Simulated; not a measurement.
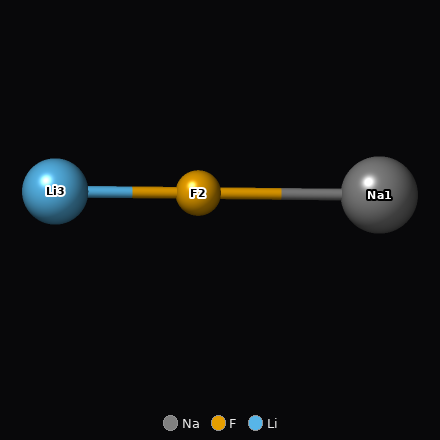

The system is Na + FLi, spin multiplicity 2; the picture shows the reference structure. The first coordinate is: distance Na1–F2; the second: distance F2–Li3. Nothing is relaxed (the angle Na1–F2–Li3 is fixed at 180 degrees). Grid: 11 × 11 points. Points are written as (first, second). Energies: kJ/mol, counted from Na far from the relaxed FLi (each part in its own basis). The D4 coefficients can switch as the alkali atoms part, which puts small steps into the map. These are results of an electronic-structure code, UKS CAM-B3LYP-D4/def2-TZVPD, not measurements.

Its coordinates:

```xyz
3

Na   -2.0050    0.0000    0.0000
F     0.0000    0.0000    0.0000
Li    1.5840    0.0000    0.0000
```

Range: distance Na1–F2 from 1.808 to 3.408 Å; distance F2–Li3 from 1.504 to 3.104 Å.

> What will the energy surface look like?

The lowest grid point is at (2.005 Å, 1.584 Å), −72 kJ/mol from Na far from the relaxed FLi (each part in its own basis). The highest grid point, (3.408 Å, 3.104 Å), lies 319 kJ/mol above the lowest.

| distance F2–Li3 ↓, distance Na1–F2 → | 1.808 | 1.888 | 2.005 | 2.142 | 2.294 | 2.458 | 2.632 | 2.814 | 3.005 | 3.203 | 3.408 |
| --- | --- | --- | --- | --- | --- | --- | --- | --- | --- | --- | --- |
| 3.104 | 77 | 68 | 70 | 84 | 106 | 133 | 160 | 185 | 209 | 230 | 247 |
| 2.899 | 67 | 58 | 60 | 73 | 95 | 120 | 145 | 168 | 190 | 208 | 223 |
| 2.701 | 55 | 46 | 47 | 59 | 80 | 103 | 125 | 146 | 165 | 181 | 194 |
| 2.510 | 40 | 31 | 31 | 42 | 60 | 81 | 101 | 119 | 136 | 150 | 161 |
| 2.328 | 25 | 14 | 13 | 22 | 38 | 57 | 74 | 90 | 104 | 116 | 124 |
| 2.154 | 6 | −6 | −9 | −1 | 13 | 29 | 44 | 58 | 69 | 78 | 86 |
| 1.990 | −15 | −28 | −32 | −27 | −15 | −1 | 12 | 23 | 33 | 41 | 47 |
| 1.838 | −35 | −48 | −54 | −50 | −41 | −29 | −18 | −9 | 0 | 7 | 13 |
| 1.701 | −47 | −61 | −69 | −67 | −59 | −49 | −40 | −32 | −24 | −17 | −11 |
| 1.584 | −48 | −63 | −72 | −71 | −64 | −56 | −48 | −41 | −33 | −27 | −22 |
| 1.504 | −39 | −54 | −64 | −64 | −58 | −51 | −43 | −37 | −30 | −23 | −18 |

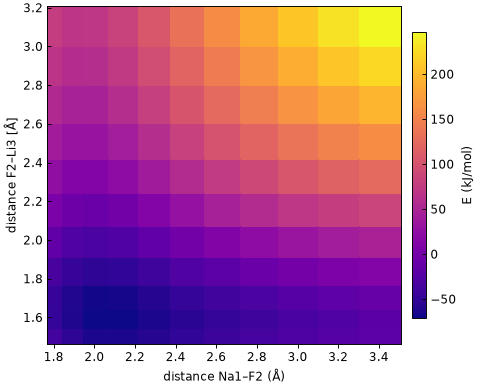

The picture shows one coloured cell a grid point.

Each point was launched as `dft run input.yaml --threads 1 --pin off --max-ram 2560MiB --backend cpu --events-out ev --progress --plain --runs-dir out`. Time for the 121 points that were run: 21 min on 1 thread of Arm Neoverse N1 (shared host).
